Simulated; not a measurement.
# Run report: WS₂, single-point calculation

System: WS₂ (R3m, 3 atoms in the cell).
Method: independent-particle optics of PBE with spin-orbit coupling bands, plane waves, PAW.

The structure was built on a prototype by a generator. The geometry comes from this level: r2scan-rvv10.

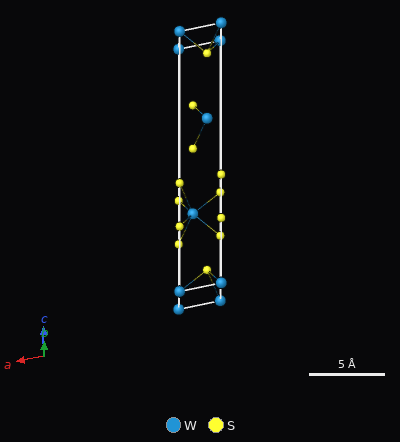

The input geometry (ball-and-stick view of the cell 3 times as large as that of the calculation, set on its symmetry axes, seen at an oblique angle). An atom can appear more than once, as a periodic image. Near neighbours in the periodic cell (some may lie outside the picture): W has 6 S at 2.41 Å; S has 3 W at 2.41 Å.

## Input file
```yaml
crystal:
  lattice:
    - [1.5858866948, 0.9156121101, 6.2374697496]
    - [-1.5858866948, 0.9156121101, 6.2374697496]
    - [0.0, -1.8312242203, 6.2374697496]
  atoms:
    - { symbol: W, position: [-1.15685e-05, -1.15685e-05, -1.15685e-05] }
    - { symbol: S, position: [0.4167981689, 0.4167981689, 0.4167981689] }
    - { symbol: S, position: [0.2498800663, 0.2498800663, 0.2498800663] }
kpoints:
  mp_grid: { grid: [6, 6, 6] }
hamiltonian:
  xc: pbe
scf:
  occupations: { method: fermi_dirac, width: 0.02 }
  n_extra_bands: 28
magnetization:
  noncollinear: true
  spin_orbit: true
output:
  optics: { e_range: [0, 12], de: 0.05, sigma: 0.1, bands: scf }
```

Hardware: 4 threads of Arm Neoverse V1, 24 GiB of memory available, shared host.

Launched with:
```bash
dft run input.yaml --threads 4 --pin off --max-ram 3686MiB --backend cpu --events-out ev --progress --plain --runs-dir out
```

## What the program printed
```
basis.fft_grid_basis auto: the FFT boxes are laid along the combinations [[1, 0, -1], [0, 1, -1], [0, 0, 1]] of the cell's own vectors, 3.172, 3.172 and 6.501 Å long. The dense box has 24×24×45 points. Along the cell's own vectors, as sized, it would have 45×45×45, 3.52 times as many. Of the 6 symmetry operations that the crystal satisfies within crystal.symmetry.tolerance (time reversal apart; of a slab, those that keep its plane) the dense box along the cell's own vectors carries 6, and the one as laid loses 4 of those. basis.fft_grid_basis: typed keeps the cell's own vectors: state it where this run's energies or levels are differenced outside the engine with another run's, or held beside a run that keeps those vectors.
scf.n_extra_bands = 28 over 26 filled bands (N_el = 26.0): the run solves 54 bands
Engine: dft, aarch64-unknown-linux-gnu
Pseudopotentials: kind: paw_fr
Pseudopotential: W, paw_fr, valence charge 14, recommended cutoff 420 eV (normal), W.paw#standard-fr
Pseudopotential: S, paw_fr, valence charge 6, recommended cutoff 420 eV (normal), S.paw#standard-fr
Functional definition: PBE
  parameter kappa = 0.804
  parameter beta = 0.06672455060314922
  exchange = pbe_x(kappa = kappa, mu = beta*pi^2/3)
  correlation = pbe_c(beta = beta)
non-collinear run that drives no moment, with spin-orbit: no starting moment large enough to seed its density (crystal.atoms[].spin), no starting occupations that ask for one, no magnetisation constraint and no magnetic field, so the semilocal B_xc is pinned to zero
Crystal: 3 atoms, lattice volume = 54.343 Å³
Basis set: ecut = 420 eV, 1041 PW (Γ), FFT grids on a1−a3, a2−a3, a3
Bands: 54, of which v1, the nominal top of the filled ones, is band 26 counted from 1 (25 counted from 0)
Symmetry: 6 space group operations + 6 with time reversal
Magnetic group: BNS 160.66 (UNI 1296), of the structure as read, at distance tolerance 3.8e-5 Å
k-points: 32 of 216 (time reversal used)
Projection manifold: j_resolved (fully-relativistic pseudo-atomic orbitals)
Non-local potential: W, projectors of the file, l = 0: 3, l = 1: 4, l = 2: 4, l = 3: 2
Non-local potential: S, projectors of the file, l = 0: 2, l = 1: 4, l = 2: 4
PAW form: soft (Blöchl's): semilocal exchange-correlation on the pseudo side does not see the compensation charge
PAW one-centre angular grid: W, 590 points (default); XC on 64 Gauss nodes
PAW one-centre angular grid: S, 110 points (default); XC on 64 Gauss nodes
Initial density: superposition of atomic densities (chi_scale 0.1, normalization cell, long waves kept (reshape's long-wave potential 0.03 eV rms))
Initial wavefunctions: pseudopotential atomic-orbital guess
Functional: x = pbe(κ = 0.804, μ = 0.2195149727645171), c = pbe(β = 0.06672455060314922)
SCF iter   1: F=—  HF=-12216.385230 eV  |F-HF|=—  |Δ(HF+E_count)|=         —  Δρ=4.08e-2  dr2=1.39e0  dr2_m=0.00e0 (ungated)  ethr=3.10e-3  |M|=0.00e0 ∫|m|=0.00e0 μB  |m|>n=0.0e0 m-floor=0.0e0 τ_xc=0.0e0  β_m=0.30  ⟨swp⟩=6.3  Hψ=8726  notcnv=0  defer=304
preconditioner: auto → none  [insulator: Δε(μ)=0.814 eV  Ē_g=14.714 eV  σ=0.020 eV  W_gap=1.00  n_scr=16 (ndim 8)  ℏωp=21.4 eV  f_vac=0.003  D(μ)=0.00/eV (n_scr^D=0)  ε∞_Penn≈3.1]
SCF iter   2: F=—  HF=-12216.057085 eV  |F-HF|=—  |Δ(HF+E_count)|=   3.28e-1  Δρ=2.74e-2  dr2=3.36e-1  dr2_m=0.00e0 (ungated)  ethr=3.10e-3  |M|=0.00e0 ∫|m|=0.00e0 μB  |m|>n=0.0e0 m-floor=0.0e0 τ_xc=0.0e0  β_m=0.35  ⟨swp⟩=2.0  Hψ=2259  notcnv=0  defer=656
SCF iter   3: F=—  HF=-12216.016695 eV  |F-HF|=—  |Δ(HF+E_count)|=   4.04e-2  Δρ=1.62e-2  dr2=1.68e-1  dr2_m=0.00e0 (ungated)  ethr=1.29e-3  |M|=0.00e0 ∫|m|=0.00e0 μB  |m|>n=0.0e0 m-floor=0.0e0 τ_xc=0.0e0  β_m=0.36  ⟨swp⟩=2.2  Hψ=1751  notcnv=0  defer=658
SCF iter   4: F=—  HF=-12215.996480 eV  |F-HF|=—  |Δ(HF+E_count)|=   2.02e-2  Δρ=7.77e-3  dr2=1.68e-2  dr2_m=0.00e0 (ungated)  ethr=6.46e-4  |M|=0.00e0 ∫|m|=0.00e0 μB  |m|>n=0.0e0 m-floor=0.0e0 τ_xc=0.0e0  β_m=0.50  ⟨swp⟩=1.3  Hψ=1924  notcnv=0  defer=656
SCF iter   5: F=—  HF=-12215.996029 eV  |F-HF|=—  |Δ(HF+E_count)|=   4.51e-4  Δρ=8.58e-4  dr2=3.19e-4  dr2_m=0.00e0 (ungated)  ethr=6.47e-5  |M|=0.00e0 ∫|m|=0.00e0 μB  |m|>n=0.0e0 m-floor=0.0e0 τ_xc=0.0e0  β_m=0.60  ⟨swp⟩=2.2  Hψ=1775  notcnv=0  defer=656
SCF iter   6: F=—  HF=-12215.996081 eV  |F-HF|=—  |Δ(HF+E_count)|=   5.12e-5  Δρ=1.72e-4  dr2=3.13e-5  dr2_m=0.00e0 (ungated)  ethr=1.23e-6  |M|=0.00e0 ∫|m|=0.00e0 μB  |m|>n=0.0e0 m-floor=0.0e0 τ_xc=0.0e0  β_m=0.71  ⟨swp⟩=2.1  Hψ=1558  notcnv=0  defer=656
SCF iter   7: F=—  HF=-12215.996080 eV  |F-HF|=—  |Δ(HF+E_count)|=   5.05e-7  Δρ=6.37e-5  dr2=8.01e-6  dr2_m=0.00e0 (ungated)  ethr=1.20e-7  |M|=0.00e0 ∫|m|=0.00e0 μB  |m|>n=0.0e0 m-floor=0.0e0 τ_xc=0.0e0  β_m=0.51  ⟨swp⟩=2.1  Hψ=1582  notcnv=0  defer=656
SCF iter   8: F=—  HF=-12215.996078 eV  |F-HF|=—  |Δ(HF+E_count)|=   1.72e-6  Δρ=2.28e-5  dr2=1.52e-7  dr2_m=0.00e0 (ungated)  ethr=3.08e-8  |M|=0.00e0 ∫|m|=0.00e0 μB  |m|>n=0.0e0 m-floor=0.0e0 τ_xc=0.0e0  β_m=0.58  ⟨swp⟩=2.1  Hψ=1441  notcnv=0  defer=656
SCF iter   9: F=—  HF=-12215.996078 eV  |F-HF|=—  |Δ(HF+E_count)|=   2.83e-8  Δρ=4.88e-6  dr2=4.92e-9  dr2_m=0.00e0 (ungated)  ethr=5.85e-10  |M|=0.00e0 ∫|m|=0.00e0 μB  |m|>n=0.0e0 m-floor=0.0e0 τ_xc=0.0e0  β_m=0.60  ⟨swp⟩=2.0  Hψ=1637  notcnv=0  defer=656
SCF iter  10: F=—  HF=-12215.996078 eV  |F-HF|=—  |Δ(HF+E_count)|=   2.89e-9  Δρ=7.58e-7  dr2=2.47e-10  dr2_m=0.00e0 (ungated)  ethr=1.89e-11  |M|=0.00e0 ∫|m|=0.00e0 μB  |m|>n=0.0e0 m-floor=0.0e0 τ_xc=0.0e0  β_m=0.62  ⟨swp⟩=2.2  Hψ=1741  notcnv=0  defer=656
SCF iter  11: F=—  HF=-12215.996078 eV  |F-HF|=—  |Δ(HF+E_count)|=  7.82e-11  Δρ=2.31e-7  dr2=3.91e-11  dr2_m=0.00e0 (ungated)  ethr=1.00e-12  |M|=0.00e0 ∫|m|=0.00e0 μB  |m|>n=0.0e0 m-floor=0.0e0 τ_xc=0.0e0  β_m=0.63  ⟨swp⟩=2.0  Hψ=1541  notcnv=0  defer=656
SCF iter  12: F=-12215.996078 eV  HF=-12215.996078 eV  |F-HF|=7.28e-12  |Δ(HF+E_count)|=    0.00e0  Δρ=8.08e-8  dr2=4.81e-12  dr2_m=0.00e0 (ungated)  ethr=1.00e-12  |M|=0.00e0 ∫|m|=0.00e0 μB  |m|>n=0.0e0 m-floor=0.0e0 τ_xc=0.0e0  ⟨swp⟩=10.5  Hψ=8764  notcnv=0
SCF 1 converged in 12 iterations: F = -12215.996078 eV  dr2 = 4.81e-12
  greatest PAW one-centre occupation: 1.000 electrons in one spin orbital (limit 2), on the W atom at site 0 (counted from 0), in its partial waves of l = 0
```

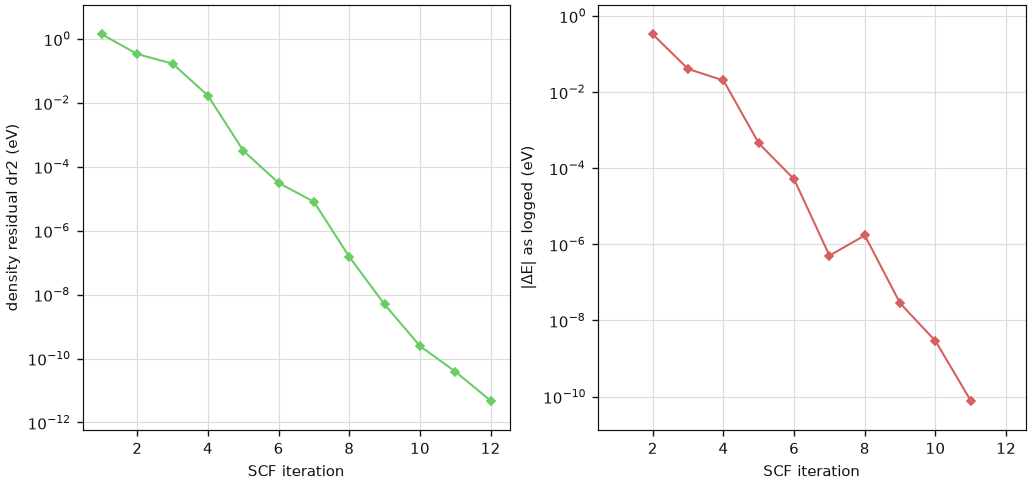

Convergence of the self-consistent field: density residual dr2 and size of the energy change against the SCF iteration. The residual falls at every step.

```
Optics k sum: 0 of 32 k-points
Optics k sum: 2 of 32 k-points
Optics k sum: 4 of 32 k-points
Optics k sum: 5 of 32 k-points
Optics k sum: 7 of 32 k-points
Optics k sum: 8 of 32 k-points
Optics k sum: 10 of 32 k-points
Optics k sum: 12 of 32 k-points
Optics k sum: 13 of 32 k-points
Optics k sum: 15 of 32 k-points
Optics k sum: 16 of 32 k-points
Optics k sum: 18 of 32 k-points
Optics k sum: 20 of 32 k-points
Optics k sum: 21 of 32 k-points
Optics k sum: 23 of 32 k-points
Optics k sum: 24 of 32 k-points
Optics k sum: 26 of 32 k-points
Optics k sum: 28 of 32 k-points
Optics k sum: 29 of 32 k-points
Optics k sum: 31 of 32 k-points
Optics k sum: 32 of 32 k-points
Optics k sum: 0 of 32 k-points
Optics k sum: 2 of 32 k-points
Optics k sum: 4 of 32 k-points
Optics k sum: 5 of 32 k-points
Optics k sum: 7 of 32 k-points
Optics k sum: 8 of 32 k-points
Optics k sum: 10 of 32 k-points
Optics k sum: 12 of 32 k-points
Optics k sum: 13 of 32 k-points
Optics k sum: 15 of 32 k-points
Optics k sum: 16 of 32 k-points
Optics k sum: 18 of 32 k-points
Optics k sum: 20 of 32 k-points
Optics k sum: 21 of 32 k-points
Optics k sum: 23 of 32 k-points
Optics k sum: 24 of 32 k-points
Optics k sum: 26 of 32 k-points
Optics k sum: 28 of 32 k-points
Optics k sum: 29 of 32 k-points
Optics k sum: 31 of 32 k-points
Optics k sum: 32 of 32 k-points
SCF converged after 12 iterations
Magnetization: |M| = 0.0000 μB,  M = (+0.0000, +0.0000, +0.0000) μB
Absolute magnetization: 0.0000 μB (∫|m|)
  site 0: m = (+0.0000, +0.0000, +0.0000) μB, |m| = 0.0000 μB  (R = 0.99 Å)
  site 1: m = (+0.0000, +0.0000, +0.0000) μB, |m| = 0.0000 μB  (R = 0.99 Å)
  site 2: m = (+0.0000, +0.0000, +0.0000) μB, |m| = 0.0000 μB  (R = 0.99 Å)
Free energy (F): -12215.996078 eV
Harris-Foulkes:  -12215.996078 eV  (|F-HF|=7.28e-12)
Internal energy: -12215.996078 eV  (E = F + TS)
E sigma→0 (E₀):  -12215.996078 eV
Fermi energy:    11.883904 eV
--- Per-component energies (eV) ---
  E_band       = -198.153858
  E_kinetic    = 666.893295
  E_local      = -1812.173362  (includes V_loc(G=0)·N_el)
  E_nonlocal   = 52.521445
  E_hartree    = 721.866403
  E_xc         = -462.160854
  E_vxc        = -415.345083  (∫ρ·V_xc dr)
  E_paw        = -9783.810393  (= ΣΔE_a)
  E_vpaw       = -133.782822  (= ΣTr[D̂ρ^β])
  E_aug_tail   = -0.000063  (compensation charges beyond the density's cutoff)
  E_ewald      = -1599.132550
  E_smearing   = -0.000000  (= −TS)
  E_closure    = -0.000000  (closes the sum)
  Σ components = -12215.996078   (vs F -12215.996078, Δ=0.00e0)
--- Band table (eV; the first three rows and the last of 32) ---
  k-point 0: bands = ["-63.0180", "-63.0180", "-34.4264", "-34.4264", "-24.7130", "-24.7130", "-24.5559", "-24.5559", "-4.1913", "-4.1913", "-2.2476", "-2.2476", "3.8662", "3.8662", "7.7126", "7.7126", "7.9822", "7.9822", "8.9670", "8.9670", "9.1933", "9.1933", "9.7950", "9.7950", "10.2891", "10.2891", "13.5298", "13.5298", "13.6202", "13.6202", "13.9295", "13.9295", "13.9755", "13.9755", "16.0299", "16.0299", "19.1405", "19.1405", "19.6845", "19.6845", "21.0987", "21.0987", "21.3967", "21.3967", "23.2115", "23.2115", "23.2607", "23.2607", "24.1297", "24.1297", "26.1986", "26.1986", "26.2842", "26.2842"]
  k-point 1: bands = ["-63.0135", "-63.0135", "-34.4430", "-34.4430", "-24.7282", "-24.7281", "-24.6203", "-24.6203", "-3.7401", "-3.7398", "-2.1163", "-2.1156", "4.3990", "4.4008", "6.8485", "6.8521", "7.8380", "7.8509", "8.2701", "8.2774", "8.4922", "8.5016", "9.8367", "9.8439", "10.2196", "10.2328", "12.9079", "12.9355", "13.5812", "13.5858", "13.7893", "13.7983", "14.3473", "14.3692", "17.6485", "17.6491", "19.6653", "19.7307", "20.3231", "20.3698", "20.9345", "21.0002", "21.6523", "21.6687", "22.3806", "22.3830", "23.1486", "23.1520", "23.6526", "23.6588", "24.7030", "24.8307", "26.4325", "26.5306"]
  k-point 2: bands = ["-63.0046", "-63.0046", "-34.4764", "-34.4764", "-24.8277", "-24.8277", "-24.6745", "-24.6745", "-2.6751", "-2.6711", "-1.8144", "-1.8086", "4.7736", "4.7811", "5.8849", "5.9656", "6.3530", "6.4249", "7.5929", "7.5933", "9.0063", "9.0313", "9.1943", "9.2324", "9.5341", "9.5534", "13.0442", "13.0806", "13.4661", "13.4687", "14.7376", "14.7377", "15.1487", "15.1656", "17.4438", "17.4588", "18.5688", "18.7240", "19.0465", "19.2490", "21.7074", "21.7188", "22.3341", "22.3993", "23.1632", "23.2035", "23.6842", "23.7090", "24.1574", "24.1605", "25.5399", "25.5682", "26.1169", "26.1319"]
  k-point 31: bands = ["-63.0180", "-63.0180", "-34.4265", "-34.4265", "-24.7131", "-24.7131", "-24.5559", "-24.5559", "-4.0034", "-4.0034", "-2.6103", "-2.6103", "4.7882", "4.7882", "7.6648", "7.6648", "7.7004", "7.7004", "7.9854", "7.9854", "9.0120", "9.0120", "9.2232", "9.2232", "11.4154", "11.4154", "13.5978", "13.5978", "13.6196", "13.6196", "13.8555", "13.8555", "13.9107", "13.9107", "16.2522", "16.2522", "19.5338", "19.5338", "20.8920", "20.8920", "21.0675", "21.0675", "21.2080", "21.2080", "22.6464", "22.6464", "23.6550", "23.6550", "23.6982", "23.6982", "25.8205", "25.8205", "26.3782", "26.3782"]
```

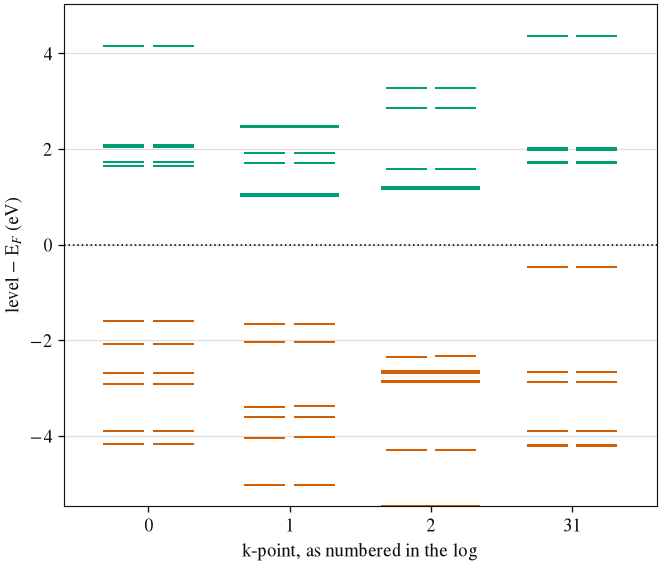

Kohn–Sham levels near the Fermi level (dotted) at the few k-points that the log prints; levels within 0.02 eV of each other stand side by side. Among these points the highest filled and lowest empty levels are 1.49 eV apart; the gap on the full mesh, 0.96 eV, has an edge at a point that isn't printed.

## Summary

```json
{"quantity": "outcome", "value": "converged"}
{"quantity": "space group (tolerance 0.01 Å)", "value": "R3m (160)"}
{"quantity": "electrons treated", "value": "26"}
{"quantity": "free energy", "value": "−12215.9961 eV"}
{"quantity": "Fermi energy", "value": "11.884 eV"}
{"quantity": "gap on the k-point mesh", "value": "0.96 eV"}
{"quantity": "net moment of the cell", "value": "0.00 μB"}
{"quantity": "integrated absolute moment", "value": "0.00 μB"}
{"quantity": "wall time", "value": "2.8 min (CPU time 5.8 min)"}
{"quantity": "peak memory", "value": "1.1 GiB"}
```
